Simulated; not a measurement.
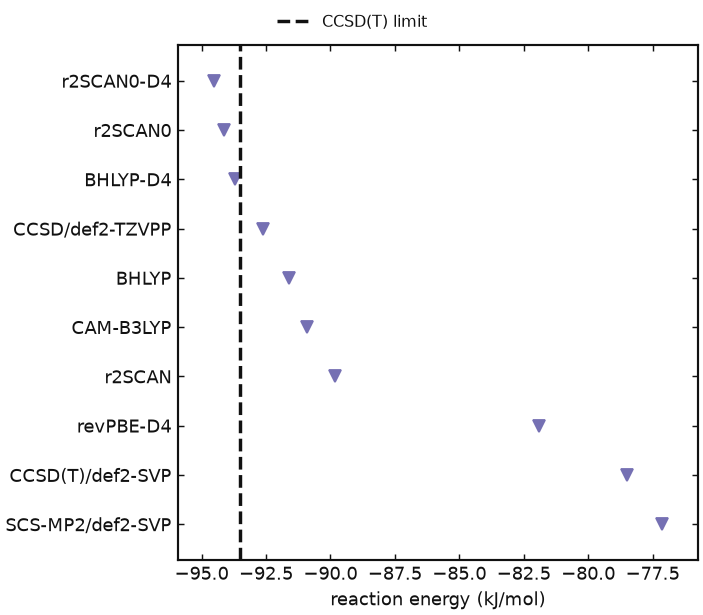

Electronic reaction energy of GeH₂IF ([F][GeH2][I]) + SiNH₃BrCl (N[SiH](Cl)Br) → GeH₃I ([GeH3][I]) + SiNH₂BrClF (N[Si](F)(Cl)Br) (SMILES in brackets) at several levels (functionals in def2-TZVPP unless a basis is named), isolated molecules at PBE0-D4 triple-zeta geometries, minima by their frequencies, no zero-point or thermal terms. The line is frozen-core CCSD(T) at the basis limit (MP2 extrapolated from triple and quadruple zeta, plus CCSD(T) less MP2 in a smaller set). No dispersion term is added to r2SCAN0, BHLYP, CAM-B3LYP and r2SCAN. The distance of CCSD/def2-TZVPP, CCSD(T)/def2-SVP and SCS-MP2/def2-SVP to the limit includes basis error. Core potentials past Kr.

Q: What do zero-point energy and temperature add?

A: Zero-point change −2.2 kJ/mol; at 298.15 K and 1 bar the CCSD(T) limit plus thermal terms gives an enthalpy of reaction of −94.7 and a free energy of −91.8 kJ/mol (harmonic PBE0-D4 modes, ideal gas).

Q: What range do the values span, the line included?

A: From −94.5 kJ/mol (r2SCAN0-D4) to −77.1 kJ/mol (SCS-MP2/def2-SVP).

Known limits of this run: no scalar relativity up to krypton; outer-core shells are correlated without core-valence functions, which makes the correlated values less sure; spin-orbit coupling is left out, and with I it can shift these values.
